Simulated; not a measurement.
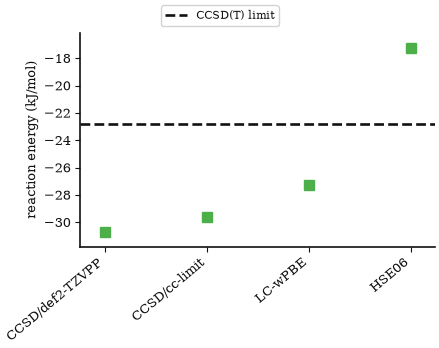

Electronic reaction energy of SiNH₃S (N[Si]S) [singlet] + H₂O (O) → SiNH₃O (N[Si]O) [singlet] + H₂S (S) (SMILES in brackets) at several levels (functionals in def2-TZVPP unless a basis is named), isolated molecules at PBE0-D4 triple-zeta geometries, minima by their frequencies, no zero-point or thermal terms. The line is frozen-core CCSD(T) at the basis limit (scheme: direct). The distance of CCSD/def2-TZVPP to the limit includes basis error. The limit lies 4.6 kJ/mol from CCSD(T)/def2-TZVPP, so the line itself is uncertain by a part of that.

Q: What range do the values span, the line included?

A: From −30.7 kJ/mol (CCSD/def2-TZVPP) to −17.2 kJ/mol (HSE06).

Q: Which level comes closest to the line (CCSD(T) limit), and which misses most?

A: Closest LC-wPBE (−27.3 kJ/mol), against −22.8 kJ/mol; farthest CCSD/def2-TZVPP (−30.7 kJ/mol).
